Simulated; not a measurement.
```yaml
atoms:
  - { symbol: Al, position_ang: [-1.7958, -0.4558, -0.6063] }
  - { symbol: Si, position_ang: [1.2081, 0.2059, 0.4158] }
  - { symbol: O, position_ang: [-2.2494, -1.9853, -0.6474] }
  - { symbol: H, position_ang: [0.0362, -0.7022, 0.0636] }
  - { symbol: Cl, position_ang: [-1.8092, 1.6172, -0.7739] }
  - { symbol: H, position_ang: [2.2648, -0.7266, 0.8657] }
  - { symbol: H, position_ang: [1.5868, 0.9362, -0.8121] }
  - { symbol: H, position_ang: [0.7586, 1.1106, 1.4946] }
```

The product side of a reaction path; geometry: PBE0-D4/def2-TZVP.

Computed with RKS PBE0-D4/def2-TZVPP.

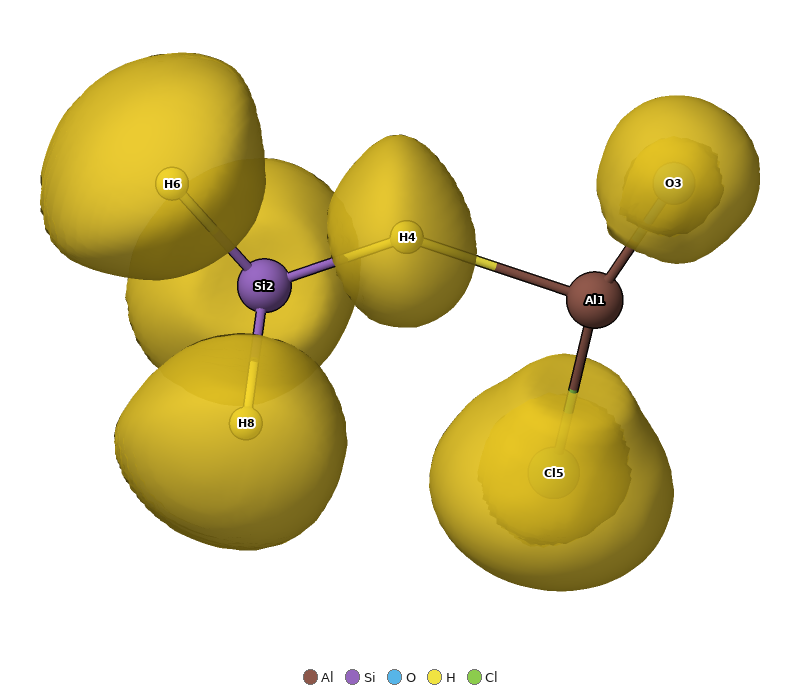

AlClH₄OSi. Isosurface of the ELF at 0.8 (yellow), seen at a tilt. Only the valence region is drawn (cores and ρ < 0.01 e/Å³ removed).

### Describe the localisation domains.

At this value the surface marks out four regions around hydrogen nuclei, one region wrapped around Cl (its valence shell) and one region wrapped around O (its valence shell).

Values along some short contacts:
Al1···H4 (1.97 Å): the ELF climbs to about 1 towards the hydrogen. Al–O (1.60 Å): the ELF peaks at about 0.85 in the valence shell of O, 0.6 Å from its nucleus, and is about 0.30 at the midpoint.

The PBE0-D4/def2-TZVPP run behind this (8 atoms in its input) took 2.4 s on 4 threads of Arm Neoverse V2. The command was `dft run in.yaml --threads 4 --pin off --events-out ev --progress --plain --max-ram 9574MiB`. The host was shared, so the time is rough. The program was a development build.
